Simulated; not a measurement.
# CsSb3: one candidate structure

Where does CsSb3 go from the start given, AlF3 type (R-3c, No. 167)?

Computed with an electronic-structure code (DFT PBE, scalar-relativistic, plane waves, PAW, unless a step's input says otherwise).

### 1 The system as given

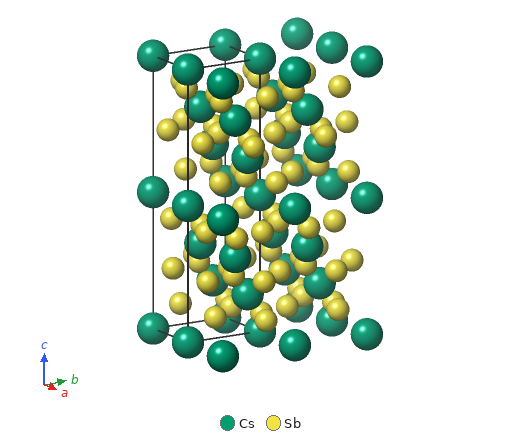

The starting structure, seen slightly off an axis (caesium teal, antimony yellow). 2×2×1 cells are drawn. Atoms on the faces are drawn again on the opposite ones. The cell drawn here is the conventional one.

Structure file:

```
Cs Sb
1.0
     3.64439    2.10409    6.13309
    -3.64439    2.10409    6.13309
     0.00000   -4.20818    6.13309
Cs Sb
2 6
Direct
  0.50000 0.50000 0.50000
  0.00000 0.00000 0.00000
  0.17750 0.32250 0.75000
  0.75000 0.17750 0.32250
  0.32250 0.75000 0.17750
  0.82250 0.67750 0.25000
  0.25000 0.82250 0.67750
  0.67750 0.25000 0.82250
```

### 2 Quick check of gap, pressure and forces

Input file input.yaml:

```yaml
crystal:
  lattice:
    - [3.644393991, 2.1040918516, 6.13309172]
    - [-3.644393991, 2.1040918516, 6.13309172]
    - [0.0, -4.2081837034, 6.13309172]
  atoms:
    - { symbol: Cs, position: [0.5, 0.5, 0.5] }
    - { symbol: Cs, position: [0.0, 0.0, 0.0] }
    - { symbol: Sb, position: [0.1775, 0.3225, 0.75] }
    - { symbol: Sb, position: [0.75, 0.1775, 0.3225] }
    - { symbol: Sb, position: [0.3225, 0.75, 0.1775] }
    - { symbol: Sb, position: [0.8225, 0.6775, 0.25] }
    - { symbol: Sb, position: [0.25, 0.8225, 0.6775] }
    - { symbol: Sb, position: [0.6775, 0.25, 0.8225] }
basis:
  ecutwfc: 420
kpoints:
  mp_grid: { grid: [3, 3, 3] }
hamiltonian:
  xc: pbe
scf:
  occupations: { method: gaussian, width: 0.1 }
  lower_state_search: "off"
output:
  forces: true
  stress: true
  eigenvalues: true
```

On the command line:

```
$ dft run input.yaml --threads 1 --pin off --max-ram 2560MiB --backend cpu --events-out ev --progress --plain --runs-dir out
```

What it wrote, cut to the lines that bear on the results:

```text
Warning: RAYON_NUM_THREADS=1 ignored (pool sized by the plan → 1); use --threads N
[...]
Pseudopotentials: kind: paw
Pseudopotential: Cs, paw, valence charge 9, recommended cutoff 420 eV (normal), Cs.paw
Pseudopotential: Sb, paw, valence charge 15, recommended cutoff 420 eV (normal), Sb.paw
Functional definition: PBE
[...]
Crystal: 8 atoms, lattice volume = 282.176 Å³
Basis set: ecut = 420 eV, 5547 PW (Γ), exchange–correlation on 100×100×100 points (8 copies of the dense FFT grid, shifted against one another)
Bands: 65, of which v1, the nominal top of the filled ones, is band 54 counted from 1 (53 counted from 0)
Symmetry: 12 space group operations
Space group: R-3c (ITA 167), of the structure as read, at distance tolerance 6.6e-5 Å
[...]
Entropy (-TS):   -0.044033 eV (-5.504 meV/atom)
Fermi energy:    7.610348 eV
[...]
--- Forces (eV/Å), atoms counted from 1 ---
  atom   1  Cs     0.00000000     0.00000000     0.00000000
  atom   2  Cs     0.00000000     0.00000000     0.00000000
  atom   3  Sb    -1.51982636    -0.00000000     0.00000000
  atom   4  Sb     0.75991318    -1.31620823    -0.00000000
  atom   5  Sb     0.75991318     1.31620823     0.00000000
  atom   6  Sb     1.51982636    -0.00000000     0.00000000
  atom   7  Sb    -0.75991318     1.31620823     0.00000000
  atom   8  Sb    -0.75991318    -1.31620823    -0.00000000
[...]
--- Stress (GPa, compression-positive) ---
       20.310482      -0.000000      -0.000000
       -0.000000      20.310482       0.000000
       -0.000000       0.000000      19.567817
  P = ⅓ Tr σ = 20.0629 GPa (200.629 kbar)
--- Band table (eV; the first three rows and the last of 6) ---
[...]
```

Wall time 7 s (1 thread of Arm Neoverse V2, shared host); peak memory 0.52 GiB.

Read-out: pressure 20.1 GPa, largest force 1.52 eV/Å, gap on this mesh none (metal). With stress or forces this large, a rough relaxation on a coarse mesh goes ahead of the careful one.

### 3 Coarse relaxation

Edit input.yaml of step 2 so:

```diff
@@ -27 +27,6 @@
   eigenvalues: true
+relax:
+  adjacent_minimum: "off"
+  f_tol: 0.04
+  max_steps: 70
+  cell: { stress_tol: 0.4 }
```

On the command line:

```
$ dft run input.yaml --threads 1 --pin off --max-ram 2560MiB --backend cpu --events-out ev --progress --plain --runs-dir out
```

What it wrote:

```text
Warning: RAYON_NUM_THREADS=1 ignored (pool sized by the plan → 1); use --threads N
Engine: dft, aarch64-unknown-linux-gnu
[... 4 set-up lines as earlier in the session ...]
  parameter kappa = 0.804
  parameter beta = 0.06672455060314922
  exchange = pbe_x(kappa = kappa, mu = beta*pi^2/3)
  correlation = pbe_c(beta = beta)
Crystal: 8 atoms, lattice volume = 282.176 Å³
Basis set: ecut = 420 eV, 5547 PW (Γ), exchange–correlation on 100×100×100 points (8 copies of the dense FFT grid, shifted against one another)
Bands: 65, of which v1, the nominal top of the filled ones, is band 54 counted from 1 (53 counted from 0)
[... 2 set-up lines as earlier in the session ...]
k-points: 6 of 27
Non-local potential: Cs, projectors of the file, l = 0: 3, l = 1: 2, l = 2: 2, l = 3: 2
Non-local potential: Sb, projectors of the file, l = 0: 2, l = 1: 2, l = 2: 2, l = 3: 2
PAW form: soft (Blöchl's): semilocal exchange-correlation on the pseudo side does not see the compensation charge
PAW one-centre angular grid: Cs, 194 points (default); XC on 64 Gauss nodes
PAW one-centre angular grid: Sb, 590 points (default); XC on 64 Gauss nodes
Initial density: superposition of atomic densities (neutral atoms: chi_scale 0, normalization atom), corrected by the library's trained network
Initial wavefunctions: pseudopotential atomic-orbital guess
Functional: x = pbe(κ = 0.804, μ = 0.2195149727645171), c = pbe(β = 0.06672455060314922)
SCF iter   1: F=—  HF=-50227.450734 eV  |F-HF|=—  |Δ(HF+E_count)|=         —  Δρ=1.49e-2  dr2=1.61e0  ethr=1.77e-3  ⟨swp⟩=9.2  Hψ=1769  notcnv=0  defer=1
preconditioner: auto → LDOS  [metal: Δε(μ)=0.026 eV  Ē_g=8.167 eV  σ=0.100 eV  W_gap=0.15  n_scr=58 (ndim 8)  ℏωp=14.7 eV  f_vac=0.119  D(μ)=5.81/eV (n_scr^D=26)  β→1.0]
SCF iter   2: F=—  HF=-50227.016930 eV  |F-HF|=—  |Δ(HF+E_count)|=   4.34e-1  Δρ=5.95e-3  dr2=1.11e-1  ethr=1.49e-3  ⟨swp⟩=3.0  Hψ=618  notcnv=0  defer=29
SCF iter   3: F=—  HF=-50227.005554 eV  |F-HF|=—  |Δ(HF+E_count)|=   1.14e-2  Δρ=1.45e-3  dr2=9.46e-3  ethr=1.03e-4  ⟨swp⟩=2.0  Hψ=722  notcnv=0  defer=29
SCF iter   4: F=—  HF=-50227.004607 eV  |F-HF|=—  |Δ(HF+E_count)|=   9.47e-4  Δρ=6.78e-4  dr2=1.28e-3  ethr=8.76e-6  ⟨swp⟩=2.0  Hψ=686  notcnv=0  defer=29
SCF iter   5: F=—  HF=-50227.004353 eV  |F-HF|=—  |Δ(HF+E_count)|=   2.54e-4  Δρ=1.55e-4  dr2=1.36e-4  ethr=1.18e-6  ⟨swp⟩=2.0  Hψ=686  notcnv=0  defer=29
SCF iter   6: F=—  HF=-50227.004354 eV  |F-HF|=—  |Δ(HF+E_count)|=   1.06e-6  Δρ=5.23e-5  dr2=1.23e-5  ethr=1.26e-7  ⟨swp⟩=2.2  Hψ=653  notcnv=0  defer=29
SCF iter   7: F=—  HF=-50227.004293 eV  |F-HF|=—  |Δ(HF+E_count)|=   6.09e-5  Δρ=1.41e-5  dr2=4.37e-7  ethr=1.13e-8  ⟨swp⟩=2.0  Hψ=715  notcnv=0  defer=29
SCF iter   8: F=-50227.004294 eV  HF=-50227.004293 eV  |F-HF|=3.18e-8  |Δ(HF+E_count)|=   4.30e-7  Δρ=2.84e-6  dr2=2.56e-8  ethr=9.26e-11  ⟨swp⟩=13.2  Hψ=1861  notcnv=0
SCF 1 converged in 8 iterations: F = -50227.004294 eV  dr2 = 2.56e-8
relax step   1: F+E_penalty+E_count = -50227.00429353 eV  Δ(F+E_penalty+E_count) = +0.000e0 eV  max|allowed force component| = 1.520e0 eV/Å  Δτ_max = 0.0000 Å  P = +20.063 GPa  Ω = 282.176 Å³  (8 SCF iters, dr2 threshold 1.00e-7 eV, accepted)
[... from here on, the SCF cycles and remarks between the steps are left out ...]
relax step   2: F+E_penalty+E_count = -50231.43948050 eV  Δ(F+E_penalty+E_count) = -4.435e0 eV  max|allowed force component| = 9.794e-1 eV/Å  Δτ_max = 0.0911 Å  P = +9.571 GPa  Ω = 324.168 Å³  energy of the carried Pulay correction = -6.116e-3 eV  (6 SCF iters, dr2 threshold 8.00e-7 eV, accepted)
relax step   3: F+E_penalty+E_count = -50233.81118140 eV  Δ(F+E_penalty+E_count) = -2.372e0 eV  max|allowed force component| = 7.090e-1 eV/Å  Δτ_max = 0.1944 Å  P = +3.959 GPa  Ω = 356.501 Å³  energy of the carried Pulay correction = -1.028e-2 eV  (6 SCF iters, dr2 threshold 8.00e-7 eV, accepted)
relax step   4: F+E_penalty+E_count = -50235.26231739 eV  Δ(F+E_penalty+E_count) = -1.451e0 eV  max|allowed force component| = 8.261e-1 eV/Å  Δτ_max = 0.1967 Å  P = +1.389 GPa  Ω = 374.185 Å³  energy of the carried Pulay correction = -1.239e-2 eV  (6 SCF iters, dr2 threshold 8.00e-7 eV, accepted)
relax step   5: F+E_penalty+E_count = -50236.90790700 eV  Δ(F+E_penalty+E_count) = -1.646e0 eV  max|allowed force component| = 1.000e0 eV/Å  Δτ_max = 0.1978 Å  P = -0.318 GPa  Ω = 378.865 Å³  energy of the carried Pulay correction = -1.293e-2 eV  (6 SCF iters, dr2 threshold 8.00e-7 eV, accepted)
relax step   6: F+E_penalty+E_count = -50238.74437378 eV  Δ(F+E_penalty+E_count) = -1.836e0 eV  max|allowed force component| = 1.055e0 eV/Å  Δτ_max = 0.1951 Å  P = -1.671 GPa  Ω = 375.798 Å³  energy of the carried Pulay correction = -1.258e-2 eV  (6 SCF iters, dr2 threshold 8.00e-7 eV, accepted)
relax step   7: F+E_penalty+E_count = -50240.75445773 eV  Δ(F+E_penalty+E_count) = -2.010e0 eV  max|allowed force component| = 1.271e0 eV/Å  Δτ_max = 0.1951 Å  P = -2.814 GPa  Ω = 369.897 Å³  energy of the carried Pulay correction = -1.189e-2 eV  (6 SCF iters, dr2 threshold 8.00e-7 eV, accepted)
relax step   8: F+E_penalty+E_count = -50243.06017351 eV  Δ(F+E_penalty+E_count) = -2.306e0 eV  max|allowed force component| = 1.614e0 eV/Å  Δτ_max = 0.1950 Å  P = -3.932 GPa  Ω = 363.268 Å³  energy of the carried Pulay correction = -1.110e-2 eV  (7 SCF iters, dr2 threshold 8.00e-7 eV, accepted)
relax step   9: F+E_penalty+E_count = -50245.76831282 eV  Δ(F+E_penalty+E_count) = -2.708e0 eV  max|allowed force component| = 1.998e0 eV/Å  Δτ_max = 0.1965 Å  P = -4.330 GPa  Ω = 356.348 Å³  energy of the carried Pulay correction = -1.026e-2 eV  (7 SCF iters, dr2 threshold 8.00e-7 eV, accepted)
relax step  10: F+E_penalty+E_count = -50248.38593810 eV  Δ(F+E_penalty+E_count) = -2.618e0 eV  max|allowed force component| = 9.176e-1 eV/Å  Δτ_max = 0.1946 Å  P = -1.750 GPa  Ω = 342.923 Å³  energy of the carried Pulay correction = -8.584e-3 eV  (6 SCF iters, dr2 threshold 8.00e-7 eV, accepted)
relax step  11: F+E_penalty+E_count = -50247.12628159 eV  Δ(F+E_penalty+E_count) = +1.260e0 eV  max|allowed force component| = 4.056e0 eV/Å  Δτ_max = 0.1663 Å  P = +5.248 GPa  Ω = 335.886 Å³  energy of the carried Pulay correction = -7.675e-3 eV  (7 SCF iters, dr2 threshold 8.00e-7 eV, rejected (line search))
relax step  12: F+E_penalty+E_count = -50248.56611732 eV  Δ(F+E_penalty+E_count) = -1.802e-1 eV  max|allowed force component| = 3.806e-1 eV/Å  Δτ_max = 0.0314 Å  P = -0.846 GPa  Ω = 338.034 Å³  energy of the carried Pulay correction = -7.955e-3 eV  (8 SCF iters, accepted)
relax step  13: F+E_penalty+E_count = -50248.63704311 eV  Δ(F+E_penalty+E_count) = -7.093e-2 eV  max|allowed force component| = 8.471e-2 eV/Å  Δτ_max = 0.0141 Å  P = -0.206 GPa  Ω = 328.930 Å³  energy of the carried Pulay correction = -6.757e-3 eV  (5 SCF iters, dr2 threshold 8.00e-7 eV, accepted)
relax step  14: F+E_penalty+E_count = -50248.66203293 eV  Δ(F+E_penalty+E_count) = -2.499e-2 eV  max|allowed force component| = 1.241e-1 eV/Å  Δτ_max = 0.0141 Å  P = +0.230 GPa  Ω = 319.777 Å³  energy of the carried Pulay correction = -5.516e-3 eV  (6 SCF iters, dr2 threshold 8.00e-7 eV, accepted)
relax step  15: F+E_penalty+E_count = -50248.66450554 eV  Δ(F+E_penalty+E_count) = -2.473e-3 eV  max|allowed force component| = 1.706e-2 eV/Å  Δτ_max = 0.0049 Å  P = +0.027 GPa  Ω = 320.924 Å³  energy of the carried Pulay correction = -5.674e-3 eV  (4 SCF iters, dr2 threshold 8.00e-7 eV, accepted)
relax step  16: F+E_penalty+E_count = -50248.74933151 eV  Δ(F+E_penalty+E_count) = -8.483e-2 eV  max|allowed force component| = 7.484e-3 eV/Å  Δτ_max = 0.0000 Å  P = +0.554 GPa  Ω = 320.924 Å³  stress off target by 8.24e-1 GPa  SCF on the basis re-selected at this cell (its energy is not comparable with the rows above)  (6 SCF iters)
relax step  17: F+E_penalty+E_count = -50248.77585275 eV  Δ(F+E_penalty+E_count) = -2.652e-2 eV  max|allowed force component| = 1.088e-2 eV/Å  Δτ_max = 0.0142 Å  P = +0.218 GPa  Ω = 325.797 Å³  energy of the carried Pulay correction = -5.916e-4 eV  (6 SCF iters, dr2 threshold 8.00e-7 eV, accepted)
relax step  18: F+E_penalty+E_count = -50248.77638343 eV  Δ(F+E_penalty+E_count) = -5.307e-4 eV  max|allowed force component| = 1.098e-2 eV/Å  Δτ_max = 0.0000 Å  P = +0.216 GPa  Ω = 325.797 Å³  stress off target by 2.75e-1 GPa  SCF on the basis re-selected at this cell (its energy is not comparable with the rows above)  (4 SCF iters)
basis re-selected at this cell: Δ(F+E_penalty+E_count) = -5.307e-4 eV, ΔP = -0.003 GPa vs the last step (what re-selecting the basis moved, of the pressure what is left beyond the Pulay correction that the steps carried, after the strain that the cell walked since its last selection, with what the two solves' SCF thresholds leave and, on support functions, any second-order correction that the steps lacked; it is no measure of the basis error at this ecutwfc). This SCF's stress stands 2.75e-1 GPa from its target on what of the cell is left free (relax.cell.stress_tol is 4.00e-1 GPa) and its largest allowed force component is 1.10e-2 eV/Å (relax.f_tol is 4.00e-2 eV/Å): within both
SCF converged after 4 iterations
Free energy (F): -50248.776383 eV
Harris-Foulkes:  -50248.776383 eV  (|F-HF|=3.64e-11)
Internal energy: -50248.752892 eV  (E = F + TS)
E sigma→0 (E₀):  -50248.764638 eV
Entropy (-TS):   -0.023491 eV (-2.936 meV/atom)
Fermi energy:    6.748908 eV
--- Per-component energies (eV) ---
  E_band       = -1349.550818
  E_kinetic    = 1523.328414
  E_local      = -12329.367806  (includes V_loc(G=0)·N_el)
  E_nonlocal   = 2232.290144
  E_hartree    = 5528.636612
  E_xc         = -1176.566310
  E_vxc        = -826.576361  (∫ρ·V_xc dr)
  E_paw        = -37584.490569  (= ΣΔE_a)
  E_vpaw       = -3006.500271  (= ΣTr[D̂ρ^β])
  E_aug_tail   = -0.000012  (compensation charges beyond the density's cutoff)
  E_ewald      = -8442.583366
  E_smearing   = -0.023491  (= −TS)
  E_closure    = -0.000000  (closes the sum)
  Σ components = -50248.776383   (vs F -50248.776383, Δ=0.00e0)
--- Forces (eV/Å), atoms counted from 1 ---
  atom   1  Cs     0.00000000     0.00000000    -0.00000000
  atom   2  Cs     0.00000000     0.00000000    -0.00000000
  atom   3  Sb    -0.01097831     0.00000000     0.00000000
  atom   4  Sb     0.00548915    -0.00950749    -0.00000000
  atom   5  Sb     0.00548915     0.00950749     0.00000000
  atom   6  Sb     0.01097831    -0.00000000     0.00000000
  atom   7  Sb    -0.00548915     0.00950749     0.00000000
  atom   8  Sb    -0.00548915    -0.00950749    -0.00000000
  max |Σ_I F_I| component: 4.63e-18 eV/Å
--- Stress (GPa, compression-positive) ---
        0.274652       0.000000      -0.000000
        0.000000       0.274652       0.000000
        0.000000       0.000000       0.097256
  P = ⅓ Tr σ = 0.2155 GPa (2.155 kbar)
--- Band table (eV; the first three rows and the last of 6) ---
  k-point 0: bands = ["-22.3256", "-22.3210", "-22.2962", "-22.2962", "-22.2957", "-22.2957", "-22.2145", "-22.2142", "-22.1838", "-22.1838", "-22.1706", "-22.1706", "-22.1638", "-22.1569", "-22.1364", "-22.1364", "-22.1356", "-22.1356", "-22.1201", "-22.1201", "-22.1191", "-22.1191", "-22.1095", "-22.0980", "-22.0712", "-22.0712", "-22.0711", "-22.0711", "-22.0708", "-22.0696", "-15.3128", "-15.3052", "-4.5609", "-3.8620", "-2.3854", "-2.3854", "-2.2281", "-2.2281", "-2.2116", "-2.1781", "-1.6902", "-1.6902", "-0.5553", "-0.5553", "3.3107", "3.5234", "3.8936", "3.8936", "4.4031", "4.5038", "4.5038", "5.3667", "6.4544", "6.4544", "7.5314", "8.0301", "8.0301", "8.3732", "8.3732", "9.7664", "9.7664", "9.8565", "10.5960", "10.7018", "11.4292"]
[... 3 lines left out ...]
--- Relaxed structure (16 steps of the walk, 15 accepted, 2 SCFs on fresh bases) ---
  F+E_penalty+E_count = -50248.77638343 eV   max|allowed force component| = 1.098e-2 eV/Å   (the final SCF, on the basis selected at the relaxed cell)
  cell:  # Å, volume = 325.7972 Å³
    - [4.300136749454402, 2.4826851098220577, 5.0861852300417425]
    - [-4.300136749454402, 2.4826851098220577, 5.0861852300417425]
    - [-5.779493205062589e-34, -4.9653702197270455, 5.086185230001262]
  atoms:
    - { symbol: Cs, position: [0.5, 0.5, 0.5] }
    - { symbol: Cs, position: [1.3168886897314186e-18, 1.4656379982832773e-18, -2.782526688034121e-18] }
    - { symbol: Sb, position: [-0.059187838388201464, 0.5591878383882014, 0.75] }
    - { symbol: Sb, position: [0.7500000000000002, -0.05918783838820124, 0.5591878383882014] }
    - { symbol: Sb, position: [0.5591878383882014, 0.75, -0.05918783838820135] }
    - { symbol: Sb, position: [1.0591878383882014, 0.4408121616117986, 0.2499999999999999] }
    - { symbol: Sb, position: [0.2499999999999999, 1.0591878383882016, 0.4408121616117987] }
    - { symbol: Sb, position: [0.4408121616117988, 0.2500000000000001, 1.0591878383882016] }
```

It took 2.3 min on 1 thread of Arm Neoverse V2, shared host; peak memory 0.57 GiB.

The steps of the relaxation:

| step | E - E(step 1) (eV/cell) | largest force component (eV/Å) | pressure (GPa) | volume (Å³) |
| --- | --- | --- | --- | --- |
| 1 | 0.0000 | 1.5198 | 20.06 | 282.18 |
| 2 | -4.4352 | 0.9794 | 9.57 | 324.17 |
| 3 | -6.8069 | 0.7090 | 3.96 | 356.50 |
| 4 | -8.2580 | 0.8261 | 1.39 | 374.18 |
| 5 | -9.9036 | 1.0004 | -0.32 | 378.87 |
| 6 | -11.7401 | 1.0547 | -1.67 | 375.80 |
| 7 | -13.7502 | 1.2707 | -2.81 | 369.90 |
| 8 | -16.0559 | 1.6142 | -3.93 | 363.27 |
| 9 | -18.7640 | 1.9979 | -4.33 | 356.35 |
| 10 | -21.3816 | 0.9176 | -1.75 | 342.92 |
| 11 | -20.1220 | 4.0559 | 5.25 | 335.89 |
| 12 | -21.5618 | 0.3806 | -0.85 | 338.03 |
| 13 | -21.6327 | 0.0847 | -0.21 | 328.93 |
| 14 | -21.6577 | 0.1241 | 0.23 | 319.78 |
| 15 | -21.6602 | 0.0171 | 0.03 | 320.92 |
| 16 | -21.7450 | 0.0075 | 0.55 | 320.92 |
| 17 | -21.7716 | 0.0109 | 0.22 | 325.80 |
| 18 | -21.7721 | 0.0110 | 0.22 | 325.80 |

Step 1 is the start. Steps 16, 18 each repeat the geometry before them on a plane-wave basis chosen anew, so the energy can jump there without any move. Step 11 was tried and not accepted.

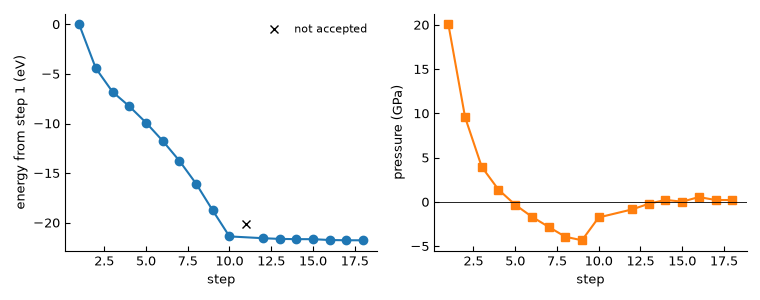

Energy and pressure along the relaxation.

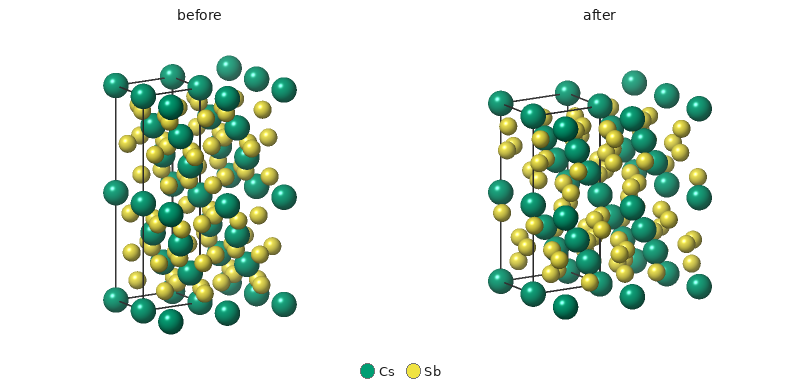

Before and after, at one scale.

Lengths and angles in the start's conventional setting:

|  | before | after | change |
| --- | --- | --- | --- |
| a (Å) | 7.289 | 8.600 | +18.0 % |
| b (Å) | 7.289 | 8.600 | +18.0 % |
| c (Å) | 18.399 | 15.259 | -17.1 % |
| volume (Å³/atom) | 35.27 | 40.72 | +15.5 % |
| shortest distance (Å) | 2.657 | 2.842 | +7.0 % |
| space group (0.01 Å) | R-3c | R-3c | same |

The run keeps the 12 symmetry operations of the start, so it could not have lowered the symmetry.

(Continued in part 2 of 3.)
